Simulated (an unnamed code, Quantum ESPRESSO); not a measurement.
# STM maps of Al(100), 3 layers, 2×2 cell, Au on a top site, part 2 of 4

Wanted: constant-height and constant-current maps of Al(100), 3 layers, 2×2 cell, Au on a top site.

Quantum ESPRESSO 7.5; plane-wave DFT, PBE, GBRV ultrasoft pseudopotentials; geometry and cross-check by the unnamed code with PAW datasets.

So far. Step 2 (Relaxation with the unnamed code): The relaxation lowers the energy by 34 meV an atom. Held were the atoms numbered 1, 2, 3 and 4; the forces quoted are those on the free ones.

### 3. Ground state

The faces differ, yet the run goes without a dipole correction: the window maps sit close to the surface, but its vacuum levels are no clean work functions.

Level of this step: plane-wave DFT, PBE, GBRV ultrasoft pseudopotentials (Quantum ESPRESSO 7.5).

scf.in

```
&control
  prefix = 'scf'
  outdir = './out'
  pseudo_dir = './pseudo'
  calculation = 'scf'
  tprnfor = .true.
/
&system
  ibrav = 0
  nat = 13
  ntyp = 2
  ecutwfc = 40
  ecutrho = 200
  occupations = 'smearing'
  smearing = 'gaussian'
  degauss = 0.01
/
&electrons
  conv_thr = 1e-07
  mixing_beta = 0.4
  electron_maxstep = 120
  mixing_mode = 'local-TF'
/
ATOMIC_SPECIES
  Al  26.9815  al_pbe_v1.uspp.F.UPF
  Au  196.9666  au_pbe_v1.uspp.F.UPF
CELL_PARAMETERS angstrom
  5.72756492760000 0.00000000000000 0.00000000000000
  0.00000000000000 5.72756492760000 0.00000000000000
  0.00000000000000 0.00000000000000 21.05000000000000
ATOMIC_POSITIONS crystal
  Al  0.000000000000 0.000000000000 0.356294536800
  Al  0.000000000000 0.500000000000 0.356294536800
  Al  0.500000000000 0.000000000000 0.356294536800
  Al  0.500000000000 0.500000000000 0.356294536800
  Al  0.255123683650 0.255123683650 0.447894170317
  Al  0.255123683650 0.744876316350 0.447894170317
  Al  0.744876316350 0.255123683650 0.447894170317
  Al  0.744876316350 0.744876316350 0.447894170317
  Al  0.000000000000 0.000000000000 0.526035620026
  Al  0.000000000000 0.500000000000 0.542965145037
  Al  0.500000000000 0.000000000000 0.542965145037
  Al  0.500000000000 0.500000000000 0.544416627286
  Au  0.000000000000 0.000000000000 0.637402213895
K_POINTS automatic
  4 4 1 0 0 0
```

On the command line:

```bash
$ OMP_NUM_THREADS=1 mpirun -n 4 pw.x -nk 1 -in scf.in > scf.out
```

Log:

```text
Program PWSCF v.7.5 starts
[citation notice left out]

     Parallel version (MPI & OpenMP), running on       4 processor cores
     Number of MPI processes:                 4
     Threads/MPI process:                     1

     MPI processes distributed on     1 nodes
[...]
Current dimensions of program PWSCF are:
     Max number of different atomic species (ntypx) = 10
     Max number of k-points (npk) =  40000
     Max angular momentum in pseudopotentials (lmaxx) =  4
     Message from routine setup:
     using ibrav=0 with symmetry is DISCOURAGED, use correct ibrav instead

     R & G space division:  proc/nbgrp/npool/nimage =       4
     Subspace diagonalization in iterative solution of the eigenvalue problem:
     a serial algorithm will be used

     Parallelization info
     --------------------
     sticks:   dense  smooth     PW     G-vecs:    dense   smooth      PW
     Min         469     370    105                55661    39798    6007
     Max         470     371    106                55663    39817    6022
     Sum        1877    1481    421               222647   159217   24049

     Using Slab Decomposition

     bravais-lattice index     =            0
     lattice parameter (alat)  =      10.8235  a.u.
     unit-cell volume          =    4660.0303 (a.u.)^3
     number of atoms/cell      =           13
     number of atomic types    =            2
     number of electrons       =        47.00
     number of Kohn-Sham states=           29
     kinetic-energy cutoff     =      40.0000  Ry
     charge density cutoff     =     200.0000  Ry
     scf convergence threshold =      1.0E-07
     mixing beta               =       0.4000
     number of iterations used =            8  local-TF  mixing
     Exchange-correlation= SLA  PW   PBE  PBE
                           (   1   4   3   4   0   0   0)

     celldm(1)=  10.823529  celldm(2)=   0.000000  celldm(3)=   0.000000
     celldm(4)=   0.000000  celldm(5)=   0.000000  celldm(6)=   0.000000

     crystal axes: (cart. coord. in units of alat)
               a(1) = (   1.000000   0.000000   0.000000 )
               a(2) = (   0.000000   1.000000   0.000000 )
               a(3) = (   0.000000   0.000000   3.675209 )

     reciprocal axes: (cart. coord. in units 2 pi/alat)
               b(1) = (  1.000000  0.000000  0.000000 )
               b(2) = (  0.000000  1.000000  0.000000 )
               b(3) = (  0.000000  0.000000  0.272093 )

     PseudoPot. # 1 for Al read from file:
     ./pseudo/al_pbe_v1.uspp.F.UPF
     Pseudo is Ultrasoft + core correction, Zval =  3.0
     Generated by new atomic code, or converted to UPF format
     Using radial grid of  893 points,  3 beta functions with:
                l(1) =   0
                l(2) =   1
                l(3) =   2
     Q(r) pseudized with  8 coefficients,  rinner =    0.900   0.900   0.900
                                                       0.900   0.900

     PseudoPot. # 2 for Au read from file:
     ./pseudo/au_pbe_v1.uspp.F.UPF
     Pseudo is Ultrasoft + core correction, Zval = 11.0
     Generated by new atomic code, or converted to UPF format
     Using radial grid of  985 points,  7 beta functions with:
                l(1) =   0
                l(2) =   0
                l(3) =   1
                l(4) =   1
                l(5) =   2
                l(6) =   2
                l(7) =   3
     Q(r) pseudized with  6 coefficients,  rinner =    1.900   1.900   1.900
                                                       1.900   1.900   1.900
                                                       1.900

     atomic species   valence    mass     pseudopotential
     Al                3.00    26.98150     Al( 1.00)
     Au               11.00   196.96660     Au( 1.00)

      8 Sym. Ops. (no inversion) found

   Cartesian axes

     site n.     atom                  positions (alat units)
         1        Al     tau(   1) = (   0.0000000   0.0000000   1.3094570  )
         2        Al     tau(   2) = (   0.0000000   0.5000000   1.3094570  )
         3        Al     tau(   3) = (   0.5000000   0.0000000   1.3094570  )
         4        Al     tau(   4) = (   0.5000000   0.5000000   1.3094570  )
         5        Al     tau(   5) = (   0.2551237   0.2551237   1.6461048  )
         6        Al     tau(   6) = (   0.2551237   0.7448763   1.6461048  )
         7        Al     tau(   7) = (   0.7448763   0.2551237   1.6461048  )
         8        Al     tau(   8) = (   0.7448763   0.7448763   1.6461048  )
         9        Al     tau(   9) = (   0.0000000   0.0000000   1.9332910  )
        10        Al     tau(  10) = (   0.0000000   0.5000000   1.9955106  )
        11        Al     tau(  11) = (   0.5000000   0.0000000   1.9955106  )
        12        Al     tau(  12) = (   0.5000000   0.5000000   2.0008451  )
        13        Au     tau(  13) = (   0.0000000   0.0000000   2.3425866  )

     number of k points=     6  Gaussian smearing, width (Ry)=  0.0100
                       cart. coord. in units 2pi/alat
        k(    1) = (   0.0000000   0.0000000   0.0000000), wk =   0.1250000
        k(    2) = (   0.0000000   0.2500000   0.0000000), wk =   0.5000000
        k(    3) = (   0.0000000  -0.5000000   0.0000000), wk =   0.2500000
        k(    4) = (   0.2500000   0.2500000   0.0000000), wk =   0.5000000
        k(    5) = (   0.2500000  -0.5000000   0.0000000), wk =   0.5000000
        k(    6) = (  -0.5000000  -0.5000000   0.0000000), wk =   0.1250000

     Dense  grid:   222647 G-vectors     FFT dimensions: (  50,  50, 180)

     Smooth grid:   159217 G-vectors     FFT dimensions: (  45,  45, 162)

     Check: negative core charge=   -0.000003

     Initial potential from superposition of free atoms

     starting charge      46.9703, renormalised to      47.0000

     negative rho (up, down):  4.961E-04 0.000E+00
     Starting wfcs are   57 randomized atomic wfcs

     Self-consistent Calculation

     iteration #  1     ecut=    40.00 Ry     beta= 0.40
     Davidson diagonalization with overlap
     ethr =  1.00E-02,  avg # of iterations =  3.0

     negative rho (up, down):  2.712E-06 0.000E+00

     total energy              =    -195.24869971 Ry
     estimated scf accuracy    <       1.61662286 Ry

     iteration #  2     ecut=    40.00 Ry     beta= 0.40
[...]
negative rho (up, down):  2.023E-04 0.000E+00

[...]
total energy              =    -195.08274254 Ry
     estimated scf accuracy    <       0.87394091 Ry

     iteration #  3     ecut=    40.00 Ry     beta= 0.40
[...]
negative rho (up, down):  4.930E-04 0.000E+00

[...]
total energy              =    -195.14256764 Ry
     estimated scf accuracy    <       0.11001962 Ry

     iteration #  4     ecut=    40.00 Ry     beta= 0.40
[...]
negative rho (up, down):  6.036E-05 0.000E+00

[...]
total energy              =    -195.14848344 Ry
     estimated scf accuracy    <       0.03532515 Ry

     iteration #  5     ecut=    40.00 Ry     beta= 0.40
[...]
negative rho (up, down):  3.542E-05 0.000E+00

[...]
total energy              =    -195.14573182 Ry
     estimated scf accuracy    <       0.01781011 Ry

     iteration #  6     ecut=    40.00 Ry     beta= 0.40
[...]
negative rho (up, down):  5.096E-05 0.000E+00

[...]
total energy              =    -195.14509864 Ry
     estimated scf accuracy    <       0.00938187 Ry

     iteration #  7     ecut=    40.00 Ry     beta= 0.40
[...]
negative rho (up, down):  4.557E-06 0.000E+00

[...]
total energy              =    -195.14436970 Ry
     estimated scf accuracy    <       0.00612012 Ry

     iteration #  8     ecut=    40.00 Ry     beta= 0.40
[...]
negative rho (up, down):  9.894E-05 0.000E+00

[...]
total energy              =    -195.14339742 Ry
     estimated scf accuracy    <       0.00502305 Ry

     iteration #  9     ecut=    40.00 Ry     beta= 0.40
[...]
negative rho (up, down):  1.088E-02 0.000E+00

[...]
total energy              =    -195.14405121 Ry
     estimated scf accuracy    <       0.00150496 Ry

     iteration # 10     ecut=    40.00 Ry     beta= 0.40
[...]
negative rho (up, down):  4.675E-03 0.000E+00

[...]
total energy              =    -195.14407913 Ry
     estimated scf accuracy    <       0.00064291 Ry

     iteration # 11     ecut=    40.00 Ry     beta= 0.40
[...]
negative rho (up, down):  7.621E-04 0.000E+00

[...]
total energy              =    -195.14426193 Ry
     estimated scf accuracy    <       0.00017181 Ry

     iteration # 12     ecut=    40.00 Ry     beta= 0.40
[...]
negative rho (up, down):  5.996E-04 0.000E+00

[...]
total energy              =    -195.14429396 Ry
     estimated scf accuracy    <       0.00016261 Ry

     iteration # 13     ecut=    40.00 Ry     beta= 0.40
[...]
negative rho (up, down):  6.160E-04 0.000E+00

[...]
total energy              =    -195.14429999 Ry
     estimated scf accuracy    <       0.00002460 Ry

     iteration # 14     ecut=    40.00 Ry     beta= 0.40
[...]
negative rho (up, down):  5.223E-04 0.000E+00

[...]
total energy              =    -195.14430418 Ry
     estimated scf accuracy    <       0.00000321 Ry

     iteration # 15     ecut=    40.00 Ry     beta= 0.40
[...]
negative rho (up, down):  5.889E-04 0.000E+00

[...]
total energy              =    -195.14430511 Ry
     estimated scf accuracy    <       0.00000248 Ry

     iteration # 16     ecut=    40.00 Ry     beta= 0.40
[...]
negative rho (up, down):  5.890E-04 0.000E+00

[...]
total energy              =    -195.14430538 Ry
     estimated scf accuracy    <       0.00000018 Ry

     iteration # 17     ecut=    40.00 Ry     beta= 0.40
[...]
negative rho (up, down):  5.826E-04 0.000E+00

[...]
End of self-consistent calculation

          k = 0.0000 0.0000 0.0000 ( 19917 PWs)   bands (ev):

   -10.7114  -8.3841  -6.5354  -6.2577  -6.1886  -6.1886  -5.4289  -4.6700
    -4.3425  -4.3425  -4.1265  -3.6096  -3.5042  -3.5042  -3.4325  -3.3542
    -2.6306  -2.5610  -2.5610  -1.3925  -1.1606  -0.8690  -0.7736  -0.3280
    -0.3280   0.1088   0.1088   0.1187   1.1975

          k = 0.0000 0.2500 0.0000 ( 19898 PWs)   bands (ev):

   -10.4317  -8.2608  -8.0551  -6.1675  -5.9653  -5.9216  -5.1495  -4.4483
    -4.3029  -4.1623  -3.8752  -3.8179  -3.7441  -3.5866  -3.4523  -3.3382
    -3.2996  -2.6887  -2.0526  -1.4887  -1.4874  -1.4444  -0.7623  -0.0222
     0.3254   0.4802   0.7807   0.8289   1.4376

          k = 0.0000-0.5000 0.0000 ( 19870 PWs)   bands (ev):

    -9.6250  -9.5662  -7.3598  -7.2205  -5.4292  -5.2817  -5.1889  -5.0835
    -4.8902  -4.2285  -4.0656  -3.8980  -3.5415  -3.4850  -3.4696  -2.7746
    -2.7679  -2.7122  -2.5873  -1.7969  -1.0645  -0.8636  -0.8386   0.0382
     0.1349   0.9069   1.0250   1.1148   1.4117

          k = 0.2500 0.2500 0.0000 ( 19909 PWs)   bands (ev):

   -10.1525  -8.0651  -7.8647  -7.7651  -5.9659  -5.6541  -5.6133  -4.8793
    -4.2489  -4.0725  -3.9960  -3.6293  -3.5452  -3.4352  -3.3900  -3.1454
    -2.6439  -2.0809  -1.9453  -1.6882  -1.2226  -1.2084  -0.6153  -0.2475
     0.2235   0.2269   0.7031   1.1511   1.6307

          k = 0.2500-0.5000 0.0000 ( 19918 PWs)   bands (ev):

    -9.3496  -9.2880  -7.2487  -7.0953  -6.9821  -6.9289  -5.2439  -4.8227
    -4.5179  -4.0671  -3.8339  -3.6615  -3.4668  -3.4333  -3.2603  -2.7835
    -2.7505  -1.9099  -1.2966  -0.9897  -0.8115  -0.6129  -0.6082  -0.5150
    -0.4371   0.7200   1.4008   1.5852   1.6074

          k =-0.5000-0.5000 0.0000 ( 19944 PWs)   bands (ev):

    -8.6218  -8.4941  -8.4168  -8.4168  -6.4583  -6.1390  -6.1390  -6.1211
    -4.5340  -4.0096  -4.0096  -3.4991  -3.4745  -3.1540  -2.6203  -2.5006
    -2.5006  -1.0085  -0.5924  -0.5924  -0.4986  -0.3453   0.0926   0.0926
     0.1708   0.8843   0.9156   1.0089   1.0089

     the Fermi energy is    -0.3198 ev

!    total energy              =    -195.14430544 Ry
     estimated scf accuracy    <       0.00000005 Ry
     smearing contrib. (-TS)   =      -0.00308723 Ry
     internal energy E=F+TS    =    -195.14121820 Ry

     The total energy is F=E-TS. E is the sum of the following terms:
     one-electron contribution =    -629.33382406 Ry
     hartree contribution      =     329.65136373 Ry
     xc contribution           =    -113.05845831 Ry
     ewald contribution        =     217.59970044 Ry

     convergence has been achieved in  17 iterations

     negative rho (up, down):  5.826E-04 0.000E+00

     Forces acting on atoms (cartesian axes, Ry/au):

     atom    1 type  1   force =     0.00000000    0.00000000    0.00289809
     atom    2 type  1   force =     0.00000000    0.00000000    0.00047885
     atom    3 type  1   force =     0.00000000    0.00000000    0.00047885
     atom    4 type  1   force =     0.00000000    0.00000000   -0.00434323
     atom    5 type  1   force =     0.00011527    0.00011527    0.00010495
     atom    6 type  1   force =     0.00011527   -0.00011527    0.00010495
     atom    7 type  1   force =    -0.00011527    0.00011527    0.00010495
     atom    8 type  1   force =    -0.00011527   -0.00011527    0.00010495
     atom    9 type  1   force =     0.00000000    0.00000000   -0.00155379
     atom   10 type  1   force =     0.00000000    0.00000000    0.00027327
     atom   11 type  1   force =     0.00000000    0.00000000    0.00027327
     atom   12 type  1   force =     0.00000000    0.00000000    0.00013601
     atom   13 type  2   force =     0.00000000    0.00000000    0.00093890

     Total force =     0.005598     Total SCF correction =     0.000120

[...]
=------------------------------------------------------------------------------=
   JOB DONE.
=------------------------------------------------------------------------------=
```

Numbers from this step:

```
free energy             : -2655.0735 eV
energy at zero smearing : -2655.0525 eV
Fermi energy            : -0.3198 eV
```

### 4. Potential by pp.x

The electrostatic potential (plot_num = 11) is written and averaged over planes.

pot.in

```
&inputpp
  prefix = 'scf'
  outdir = './out'
  filplot = 'pot.dat'
  plot_num = 11
/
```

On the command line:

```bash
$ OMP_NUM_THREADS=1 mpirun -n 4 pp.x -in pot.in > pot.out
```

Log:

```text
[banner, memory and clock lines left out]
Program POST-PROC v.7.5 starts

          URL

     ./out/scf.save/

     IMPORTANT: XC functional enforced from input :
     Exchange-correlation= PBE
                           (   1   4   3   4   0   0   0)
     Any further DFT definition will be discarded
     Please, verify this is what you really want

     Check: negative core charge=   -0.000003

     negative rho (up, down):  5.826E-04 0.000E+00

     Calling punch_plot, plot_num =  11
     Writing data to file  pot.dat
     Message from routine chdens:
     namelist plot not found or invalid, exiting
```

Numbers from this step:

- slope of the potential above: 0.01455 eV/Å
- upper vacuum line continued to the top atoms, over the Fermi level: 4.153 eV
- slope of the potential below: 0.01424 eV/Å
- lower vacuum line continued to the bottom atoms, over the Fermi level: 4.371 eV

Electrostatic potential energy of an electron; zero at the Fermi level. Potential energy, planar mean against z:

```tsv
z (Å)	potential energy, planar mean (eV)
0	4.26
2	4.29
4	4.31
6	3.18
8	-6.47
10	-5.70
12	-3.91
14	2.82
16	4.18
18	4.22
20	4.25
```

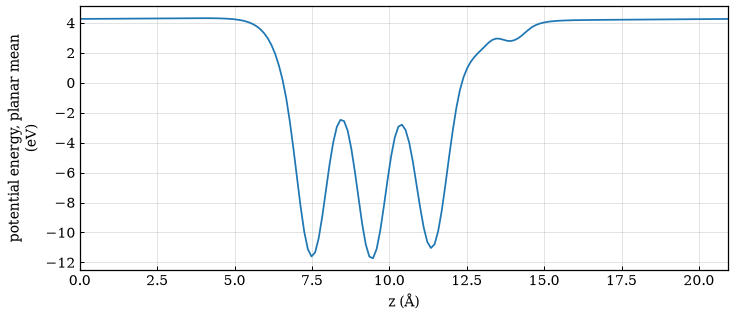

Potential energy, planar mean, plotted against z.

The vacuum slopes by 15 meV/Å, alike on both sides: the field of the images of an uncorrected polar slab, so these levels are no clean work functions.

(Continued in part 3 of 4.)

[Logs are printed without paths, hosts, clocks, repeated set-up lines and the standing remarks that a program may print on its own settings, such as how far it seeks lower states.]

[Hosts, paths, dates, database ids (printed as entryN), source tags and the programs' standing remarks are cut or masked in the printed files.]

[Maps of the electrostatic potential energy from the unnamed code leave out the sawtooth potential of an applied field or a dipole correction, so their vacuum need not be flat; planar profiles and work functions include it.]
